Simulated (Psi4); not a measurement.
# Excited-state calculation, with input and output: CH5NSi

The run: excited-state calculation of CH5NSi, SMILES C[Si]N. Method and program: TDA (PBE0)/cc-pVTZ, RKS (Psi4 1.11).

The geometry comes from this level: PBE0-D4/def2-TZVP.

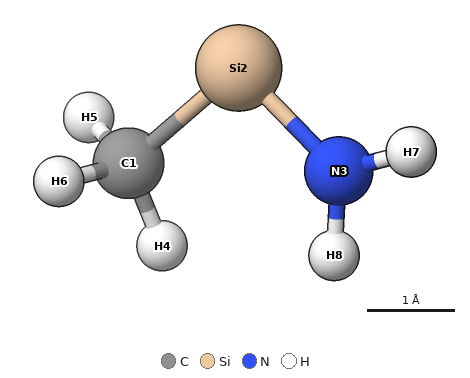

**Figure 1.** The structure (ball-and-stick view, seen at a tilt; atoms are numbered from 1 in the order of the input).

**Summary**

| quantity | value |
| --- | --- |
| outcome | converged |
| total energy | −385.166755 hartree |
| basis functions | 164 |
| HOMO | −6.01 eV |
| LUMO | −1.02 eV |
| dipole moment | 2.07 D |
| lowest excitation | 3.99 eV |
| hardware | 1 thread of Intel Xeon (Sapphire Rapids), 16 GiB of memory available, shared host |
| wall time | 1.7 min |
| peak memory | 1.3 GiB |

**The input (calc.inp)**
```python
memory 1.6 GB

molecule {
  0 1
  C     -1.24721924     1.55845713    -1.04331779
  Si     1.82131804     1.23550294     0.80823586
  N      1.76160269    -1.95473270     1.30523383
  H     -1.93961489    -0.19237412    -1.89785195
  H     -1.06297095     2.99219235    -2.52108362
  H     -2.70495397     2.25822272     0.25681378
  H      3.12031578    -2.83817967     2.30565484
  H      0.42556632    -3.16661407     0.68086832
  units bohr
  symmetry c1
}

set basis cc-pVTZ
set puream true
set scf_type df
set dft_radial_points 99
set dft_spherical_points 590
set save_jk true

from psi4.driver.procrouting.response.scf_response import tdscf_excitations
energy_value, wavefunction = energy('pbe0', return_wfn=True)
states = tdscf_excitations(wavefunction, states=5, tda=True)
```

Run as:
```bash
psi4 calc.inp calc.out -n 1
```

**Log**
```
Psi4 1.11 release

   => Loading Basis Set <=

    Name: CC-PVTZ
    Role: ORBITAL
    Keyword: BASIS

         ---------------------------------------------------------
                                   SCF
                              RKS Reference
                        1 Threads,   1525 MiB Core
         ---------------------------------------------------------

  ==> Geometry <==

    Molecular point group: c1
    Full point group: C1

    Geometry (in Bohr), charge = 0, multiplicity = 1:

       Center              X                  Y                   Z               Mass
    ------------   -----------------  -----------------  -----------------  -----------------
         C           -2.238042630058     1.135871528608    -1.503924917991    12.000000000000
         SI           0.830494649942     0.812917338608     0.347628732009    27.976926534650
         N            0.770779299942    -2.377318301392     0.844626702009    14.003074004430
         H           -2.930438280058    -0.614959721392    -2.358459077991     1.007825032230
         H           -2.053794340058     2.569606748608    -2.981690747991     1.007825032230
         H           -3.695777360058     1.835637118608    -0.203793347991     1.007825032230
         H            2.129492389942    -3.260765271392     1.845047712009     1.007825032230
         H           -0.565257070058    -3.589199671392     0.220261192009     1.007825032230

  Running in c1 symmetry.

  Rotational constants: A =      0.66009  B =      0.25140  C =      0.18836 [cm^-1]
  Rotational constants: A =  19788.85270  B =   7536.82245  C =   5646.94386 [MHz]
  Nuclear repulsion =  100.369090676584037

  Charge       = 0
  Multiplicity = 1
  Electrons    = 32
  Nalpha       = 16
  Nbeta        = 16

  ==> Algorithm <==

  SCF Algorithm Type is DF.
  DIIS enabled.
  MOM disabled.
  Fractional occupation disabled.
  Guess Type is SAD.
  Energy threshold   = 1.00e-06
  Density threshold  = 1.00e-06
  Integral threshold = 1.00e-12

  ==> Primary Basis <==

  Basis Set: CC-PVTZ
    Blend: CC-PVTZ
    Number of shells: 62
    Number of basis functions: 164
    Number of Cartesian functions: 184
    Spherical Harmonics?: true
    Max angular momentum: 3

  ==> DFT Potential <==

   => LibXC <=

    Version 7.1.2

   => Composite Functional: PBE0 <=

    PBE0 Hyb-GGA Exchange-Correlation Functional

    Deriv               =              1
    GGA                 =           TRUE
    Meta                =          FALSE

    Exchange Hybrid     =           TRUE
    MP2 Hybrid          =          FALSE

   => Exchange Functionals <=

    0.7500   Perdew, Burke & Ernzerhof

   => Exact (HF) Exchange <=

    0.2500               HF

   => Correlation Functionals <=

    1.0000   Perdew, Burke & Ernzerhof

   => LibXC Density Thresholds  <==

    XC_HYB_GGA_XC_PBEH:  1.00E-15

   => Molecular Quadrature <=

    Radial Scheme          =       TREUTLER
    Pruning Scheme         =           NONE
    Nuclear Scheme         =       TREUTLER

    Blocking Scheme        =         OCTREE
    BS radius alpha        =              1
    Pruning alpha          =              1
    Radial Points          =             99
    Spherical Points       =            590
    Total Points           =         444207
    Total Blocks           =           3171
    Max Points             =            256
    Max Functions          =            164
    Weights Tolerance      =       1.00E-15

   => Loading Basis Set <=

    Name: (CC-PVTZ AUX)
    Role: JKFIT
    Keyword: DF_BASIS_SCF

  ==> Integral Setup <==

  DFHelper Memory: AOs need 0.091 GiB; user supplied 0.091 GiB.
  SCF_SUBTYPE=INCORE selected. In-core MEM_DF algorithm will be used.
  Using in-core AOs.

  ==> MemDFJK: Density-Fitted J/K Matrices <==

    J tasked:                   Yes
    K tasked:                   Yes
    wK tasked:                   No
    Memory [MiB]:                93
    Algorithm:                 Core
    Schwarz Cutoff:           1E-12
    Mask sparsity (%):       1.7029
    Fitting Condition:        1E-10

   => Auxiliary Basis Set <=

  Basis Set: (CC-PVTZ AUX)
    Blend: CC-PVTZ-JKFIT
    Number of shells: 137
    Number of basis functions: 429
    Number of Cartesian functions: 512
    Spherical Harmonics?: true
    Max angular momentum: 4

  Cached 50.0% of DFT collocation blocks in 0.837 [GiB].

  Minimum eigenvalue in the overlap matrix is 1.4982241825E-03.
  Reciprocal condition number of the overlap matrix is 2.1852074557E-04.
    Using symmetric orthogonalization.

  ==> Pre-Iterations <==

  SCF Guess: Superposition of Atomic Densities via on-the-fly atomic UHF (no occupation information).

   -------------------------
    Irrep   Nso     Nmo
   -------------------------
     A        164     164
   -------------------------
    Total     164     164
   -------------------------

  ==> Iterations <==

                           Total Energy        Delta E     RMS |[F,P]|

   @DF-RKS iter SAD:  -384.50145442711090   -3.84501e+02   0.00000e+00
   @DF-RKS iter   1:  -384.71092985342528   -2.09475e-01   6.21565e-03 DIIS/ADIIS
   @DF-RKS iter   2:  -384.14173083792298    5.69199e-01   8.33669e-03 DIIS/ADIIS
   @DF-RKS iter   3:  -385.13533948452016   -9.93609e-01   1.49236e-03 DIIS/ADIIS
   @DF-RKS iter   4:  -385.16141463100695   -2.60751e-02   6.31767e-04 DIIS/ADIIS
   @DF-RKS iter   5:  -385.16653778314304   -5.12315e-03   1.25937e-04 DIIS/ADIIS
   @DF-RKS iter   6:  -385.16674907848147   -2.11295e-04   2.07096e-05 DIIS
   @DF-RKS iter   7:  -385.16675521498740   -6.13651e-06   3.39788e-06 DIIS
   @DF-RKS iter   8:  -385.16675539410159   -1.79114e-07   9.99543e-07 DIIS
  Energy and wave function converged.

  ==> Post-Iterations <==

   Electrons on quadrature grid:
      Ntotal   =   31.9999998567 ; deviation = -1.433e-07

    Orbital Energies [Eh]
    ---------------------

    Doubly Occupied:

       1A    -66.252636     2A    -14.379427     3A    -10.198364
       4A     -5.316353     5A     -3.653916     6A     -3.649168
       7A     -3.645488     8A     -0.880297     9A     -0.709054
      10A     -0.516357    11A     -0.511916    12A     -0.413247
      13A     -0.408322    14A     -0.350220    15A     -0.303289
      16A     -0.220752

    Virtual:

      17A     -0.037566    18A      0.035071    19A      0.050829
      20A      0.089548    21A      0.102463    22A      0.119478
      23A      0.133990    24A      0.148963    25A      0.226801
      26A      0.239351    27A      0.252485    28A      0.278670
      29A      0.286756    30A      0.292170    31A      0.305790
      32A      0.332783    33A      0.356190    34A      0.360195
      35A      0.393131    36A      0.464878    37A      0.471427
      38A      0.484162    39A      0.503098    40A      0.521802
      41A      0.525201    42A      0.533831    43A      0.624964
      44A      0.633990    45A      0.662546    46A      0.690836
      47A      0.715942    48A      0.736457    49A      0.776047
      50A      0.878463    51A      0.880958    52A      0.917271
      53A      0.926875    54A      0.962697    55A      0.983202
      56A      0.992680    57A      1.020284    58A      1.036404
      59A      1.046413    60A      1.071982    61A      1.107186
      62A      1.133433    63A      1.161366    64A      1.205733
      65A      1.221487    66A      1.252388    67A      1.259589
      68A      1.291787    69A      1.309640    70A      1.326105
      71A      1.335686    72A      1.371626    73A      1.404604
      74A      1.469354    75A      1.497130    76A      1.509297
      77A      1.545076    78A      1.579717    79A      1.627350
      80A      1.644574    81A      1.735580    82A      1.751266
      83A      1.825924    84A      2.194078    85A      2.226230
      86A      2.255955    87A      2.296043    88A      2.336990
      89A      2.371568    90A      2.492706    91A      2.734053
      92A      2.750313    93A      2.765633    94A      2.820089
      95A      2.876853    96A      2.929692    97A      2.940302
      98A      2.967825    99A      2.996393   100A      3.032285
     101A      3.075827   102A      3.090967   103A      3.111079
     104A      3.163861   105A      3.173606   106A      3.234470
     107A      3.260348   108A      3.332548   109A      3.353393
     110A      3.422132   111A      3.447095   112A      3.449478
     113A      3.495030   114A      3.512123   115A      3.528203
     116A      3.549616   117A      3.595338   118A      3.655608
     119A      3.707048   120A      3.752349   121A      3.762915
     122A      3.827890   123A      3.890622   124A      3.903140
     125A      3.910234   126A      3.958925   127A      3.986915
     128A      4.008054   129A      4.088054   130A      4.107634
     131A      4.122211   132A      4.130608   133A      4.183697
     134A      4.220535   135A      4.239474   136A      4.328530
     137A      4.393004   138A      4.418568   139A      4.537908
     140A      4.562379   141A      4.691637   142A      4.698774
     143A      4.722360   144A      4.814851   145A      4.922380
     146A      4.977196   147A      5.047879   148A      5.082529
     149A      5.092222   150A      5.186364   151A      5.270926
     152A      5.291986   153A      5.457857   154A      5.557347
     155A      5.657690   156A      5.666244   157A      5.699834
     158A      5.850668   159A      5.883843   160A      5.909475
     161A      6.055526   162A      6.892547   163A     11.934257
     164A     12.332530

    Final Occupation by Irrep:
              A
    DOCC [    16 ]
    NA   [    16 ]
    NB   [    16 ]

  @DF-RKS Final Energy:  -385.16675539410159

   => Energetics <=

    Nuclear Repulsion Energy =            100.3690906765840367
    One-Electron Energy =                -729.4954497789428842
    Two-Electron Energy =                 270.3590376039276180
    DFT Exchange-Correlation Energy =     -26.3994338956703629
    Empirical Dispersion Energy =           0.0000000000000000
    VV10 Nonlocal Energy =                  0.0000000000000000
    Total Energy =                       -385.1667553941015854

Computation Completed

Properties will be evaluated at   0.000000,   0.000000,   0.000000 [a0]

Properties computed using the SCF density matrix

 Multipole Moments:

 ------------------------------------------------------------------------------------
     Multipole            Electronic (a.u.)      Nuclear  (a.u.)        Total (a.u.)
 ------------------------------------------------------------------------------------

 L = 1.  Multiply by 2.5417464519 to convert [e a0] to [Debye]
 Dipole X            :          3.1999109           -3.5216502           -0.3217394
 Dipole Y            :          0.7610799           -1.5048370           -0.7437571
 Dipole Z            :          1.6647102           -1.7229946           -0.0582844
 Magnitude           :                                                    0.8124579

 ------------------------------------------------------------------------------------

	total time  =         23 seconds =       0.38 minutes

******************************************************************************************
**********                               WARNING                                **********
**********       The names of excited state variables changed between 1.5       **********
**********     and 1.6. For a quick solution, remove the symmetry specifier     **********
**********   from the variable name. For full details, see 'Notes on Psivars'   **********
**********                        in the documentation.                         **********
******************************************************************************************

         ---------------------------------------------------------
                         TDSCF excitation energies
         ---------------------------------------------------------

  ==> Options <==

     Residual threshold  : 1.0000e-04
     Initial guess       : denominators
     Reference           : RHF
     Solver type         : TDA (Davidson)

  ==> Requested Excitations <==

      5 singlet states with A symmetry

  ==> Seeking the lowest 5 singlet states with A symmetry

                         Generalized Davidson Solver

  ==> Options <==

    Max number of iterations        = 60
    Eigenvector tolerance           = 1.0000e-04
    Max number of expansion vectors = 1000

  => Iterations <=
                           Max[D[value]]     Max[|R|]   # vectors
  DavidsonSolver iter   1:   2.69891e-01  7.24778e-02     20
  DavidsonSolver iter   2:   8.93028e-03  5.74154e-02     25
  DavidsonSolver iter   3:   7.70082e-03  1.71406e-02     30
  DavidsonSolver iter   4:   4.04786e-04  3.44883e-03     35
  DavidsonSolver iter   5:   9.80142e-06  5.19032e-04     40
  DavidsonSolver iter   6:   1.51221e-07  7.09206e-05     41      Converged

******************************************************************************************
**********                               WARNING                                **********
**********  Length-gauge rotatory strengths are **NOT** gauge-origin invariant  **********
******************************************************************************************

                                    Excitation Energy         Total Energy        Oscillator Strength             Rotatory Strength
     #   Sym: GS->ES (Trans)        au              eV              au          au (length)    au (velocity)    au (length)    au (velocity)
    ---- -------------------- --------------- --------------- --------------- --------------- --------------- --------------- ---------------
     1        A->A (1 A)       0.14648         3.98596        -385.02027       0.0646          0.0020          0.0035         -0.0010
     2        A->A (1 A)       0.21789         5.92899        -384.94887       0.0554          0.0311         -0.0010          0.0051
     3        A->A (1 A)       0.23908         6.50563        -384.92768       0.2084          0.1027          0.0143          0.0166
     4        A->A (1 A)       0.25053         6.81735        -384.91622       0.2397          0.0453         -0.0115         -0.0047
     5        A->A (1 A)       0.26020         7.08047        -384.90655       0.0222          0.0018         -0.0118         -0.0144

Contributing excitations
Only contributions with abs(coeff) > 1.00e-01 will be printed:

Excited State    1 (1 A):   0.14648 au   311.05 nm f = 0.0646
  Sums of squares: Xssq =  1.000000e+00
     14a  ->  17a    -0.121168 ( 1.468%)
     16a  ->  17a     0.982019 (96.436%)

Excited State    2 (1 A):   0.21789 au   209.12 nm f = 0.0554
  Sums of squares: Xssq =  1.000000e+00
     15a  ->  17a     0.329714 (10.871%)
     16a  ->  18a     0.917862 (84.247%)
     16a  ->  19a     0.187436 ( 3.513%)

Excited State    3 (1 A):   0.23908 au   190.58 nm f = 0.2084
  Sums of squares: Xssq =  1.000000e+00
     15a  ->  17a    -0.177579 ( 3.153%)
     16a  ->  18a    -0.123341 ( 1.521%)
     16a  ->  19a     0.961001 (92.352%)

Excited State    4 (1 A):   0.25053 au   181.87 nm f = 0.2397
  Sums of squares: Xssq =  1.000000e+00
     14a  ->  18a    -0.105608 ( 1.115%)
     15a  ->  17a    -0.882742 (77.923%)
     16a  ->  18a     0.329064 (10.828%)
     16a  ->  19a    -0.103669 ( 1.075%)
     16a  ->  21a    -0.191794 ( 3.679%)

Excited State    5 (1 A):   0.26020 au   175.11 nm f = 0.0222
  Sums of squares: Xssq =  1.000000e+00
     14a  ->  17a     0.922790 (85.154%)
     16a  ->  20a    -0.293841 ( 8.634%)
     16a  ->  21a    -0.105633 ( 1.116%)
     16a  ->  22a     0.112469 ( 1.265%)

******************************************************************************************
**********                               WARNING                                **********
**********       The names of excited state variables changed between 1.5       **********
**********     and 1.6. For a quick solution, remove the symmetry specifier     **********
**********   from the variable name. For full details, see 'Notes on Psivars'   **********
**********                        in the documentation.                         **********
******************************************************************************************

    Psi4 run time: 0:01:41.56
```

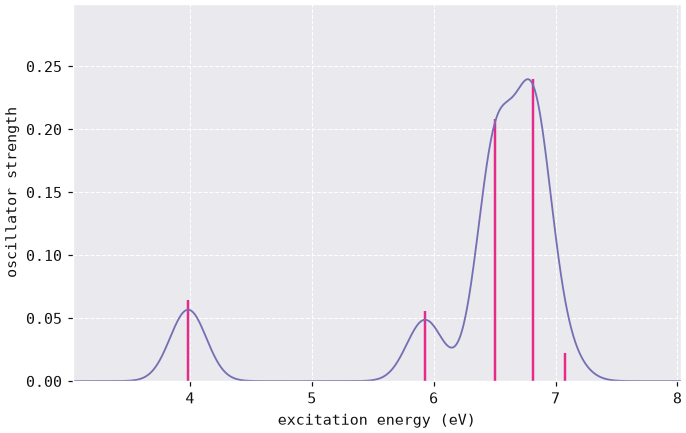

**Figure 2.** Computed excitations as sticks (degenerate states added up, dark ones marked on the axis), with a Gaussian envelope of 0.35 eV full width at half maximum, scaled to the tallest. Of the 5 states the lowest lies at 3.99 eV (f = 0.065); the strongest line is at 6.82 eV, or 182 nm (f = 0.240).

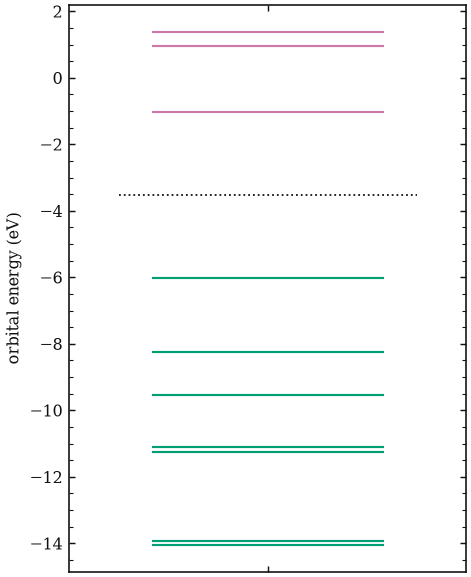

**Figure 3.** Orbital energies near the frontier; the dotted line parts filled from empty levels, and levels within 0.02 eV of each other stand side by side. Highest filled −6.01 eV, lowest empty −1.02 eV, 4.99 eV apart.
